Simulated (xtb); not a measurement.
# C2H4OSi (SMILES C=C1O[SiH2]1), run twice

Aim: energy and one-electron properties of C2H4OSi at GFN2-xTB.

The results are computed with xtb 6.7.1.

8 further runs of the same task are left out: 8 set aside as unsound or not needed.

### 1 The system as given

C2H4OSi: 8 atoms, total charge 0, spin state singlet. As SMILES, `C=C1O[SiH2]1`. Geometry: optimised at GFN2-xTB.

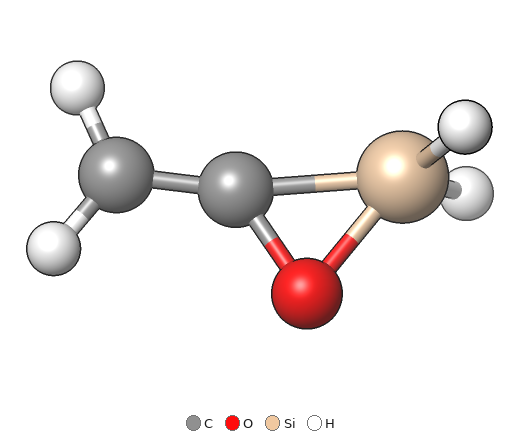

The structure, seen from a chosen angle (carbon grey, oxygen red, silicon light orange, hydrogen white).

### 2 Try one

input.inp

```
$chrg 0
$spin 0
$end
```

geo.gen

```
8 C
 C O Si H
   1  1     -0.19305000      1.59287000     -0.22009000
   2  1     -0.00452000      0.31700000      0.00626000
   3  2      0.55525000     -0.34593000      1.11994000
   4  3      0.10485000     -1.49790000     -0.01906000
   5  4     -0.64154000      1.92544000     -1.13901000
   6  4      0.09118000      2.34560000      0.49797000
   7  4      1.23189000     -2.12187000     -0.67818000
   8  4     -1.05186000     -2.27230000      0.37636000
```

Run with:

```
$ xtb --ceh --cma --iterations 80 --input input.inp -- missing_geo.gen | tee out.txt
```

What it wrote:

```text
########################################################################
[ERROR] Program stopped due to fatal error
-2- Command line argument parsing failed
-1- prog_main: No input file given, so there is nothing to do
########################################################################
```

Standard error:

```text
ERROR STOP
Error termination. Backtrace:
abnormal termination of xtb
```

Run time: 0.038 s. Hardware: 1 thread of Intel Xeon 6975P-C (Granite Rapids), shared host.

### 3 Diagnosis

The input was rejected.

The log says `2- Command line argument parsing failed`. The fault: a file that the run needs isn't there. In place of `xtb --ceh --cma --iterations 80 --input input.inp -- missing_geo.gen | tee out.txt` the sound input has `xtb geo.gen --ceh --gfn2 --cma -I input.inp > geo.out`.

### 4 Second attempt

input.inp is that of step 2.

geo.gen is that of step 2.

Run with:

```
$ xtb geo.gen --ceh --gfn2 --cma -I input.inp > geo.out
```

What it wrote:

```text
* xtb version 6.7.1
[...]
          :  # basis functions                  26          :
[...]
          :  # electrons                        22          :
[...]
          :  Hamiltonian                  GFN2-xTB          :
[...]
          :  net charge                          0          :
          :  unpaired electrons                  0          :
[...]
   *** convergence criteria satisfied after 13 iterations ***
[...]
         ::                     SUMMARY                     ::
         :::::::::::::::::::::::::::::::::::::::::::::::::::::
         :: total energy             -12.066911799822 Eh    ::
         :: gradient norm              0.000312240633 Eh/a0 ::
         :: HOMO-LUMO gap              4.312164531266 eV    ::
         ::.................................................::
         :: SCC energy               -12.217995923328 Eh    ::
         :: -> isotropic ES            0.037033090474 Eh    ::
         :: -> anisotropic ES         -0.001096772019 Eh    ::
         :: -> anisotropic XC          0.004427949516 Eh    ::
         :: -> dispersion             -0.003909976921 Eh    ::
         :: repulsion energy           0.151084123507 Eh    ::
         :: add. restraining           0.000000000000 Eh    ::
         :: total charge              -0.000000000000 e     ::
         :::::::::::::::::::::::::::::::::::::::::::::::::::::
[...]
        11        2.0000           -0.3773496             -10.2682 (HOMO)
        12                         -0.2188804              -5.9560 (LUMO)
[...]
     #   Z          covCN         q      C6AA      α(0)
     1   6 C        2.833    -0.117    30.964     9.119
     2   6 C        2.714     0.029    27.335     8.558
     3   8 O        1.618    -0.385    20.588     6.124
     4  14 Si       3.496     0.492   100.936    19.450
     5   1 H        0.926     0.040     2.453     2.449
     6   1 H        0.926     0.057     2.231     2.336
     7   1 H        0.922    -0.058     4.281     3.236
     8   1 H        0.922    -0.058     4.283     3.236
[...]
     #   Z sym  total        # sym  WBO       # sym  WBO       # sym  WBO
 ---------------------------------------------------------------------------
     1   6 C    3.981 --     2 C    1.916     5 H    0.970     6 H    0.956
     2   6 C    3.871 --     1 C    1.916     3 O    0.995     4 Si   0.892
     3   8 O    2.246 --     4 Si   1.063     2 C    0.995
     4  14 Si   3.785 --     3 O    1.063     2 C    0.892     7 H    0.877
                             8 H    0.877
     5   1 H    0.998 --     1 C    0.970
     6   1 H    0.997 --     1 C    0.956
     7   1 H    0.997 --     4 Si   0.877
     8   1 H    0.997 --     4 Si   0.877
 ---------------------------------------------------------------------------
[...]
molecular dipole:
                 x           y           z       tot (Debye)
 q only:       -0.387       0.963      -0.000
   full:       -0.543       0.825      -0.001       2.511
molecular quadrupole (traceless):
[...]
          | TOTAL ENERGY              -12.066911799822 Eh   |
          | GRADIENT NORM               0.000312240633 Eh/α |
          | HOMO-LUMO GAP               4.312164531266 eV   |
           -------------------------------------------------
[...]
```

Standard error:

```text
normal termination of xtb
```

Wall time 0.029 s (1 thread of Intel Xeon 6975P-C (Granite Rapids), shared host).

Atomic charges (e):

| atom | Mulliken | Ceh |
| --- | --- | --- |
| C1 | -0.117 | -0.116 |
| C2 | +0.029 | -0.018 |
| O3 | -0.385 | -0.341 |
| Si4 | +0.492 | +0.488 |
| H5 | +0.040 | +0.053 |
| H6 | +0.057 | +0.004 |
| H7 | -0.058 | -0.035 |
| H8 | -0.058 | -0.035 |

### 5 What came out

Level: GFN2-xTB.

```
                      quantity          value
                  total energy   -12.06691 Eh
                 dipole moment         2.51 D
                   HOMO energy      -10.27 eV
                   LUMO energy       -5.96 eV
                 HOMO–LUMO gap        4.31 eV
             dispersion energy  -10.27 kJ/mol
mean polarisability (D4 model)     54.5 bohr³
```

**Reading.** Mulliken charges run from -0.39 on O3 to +0.49 on Si4.
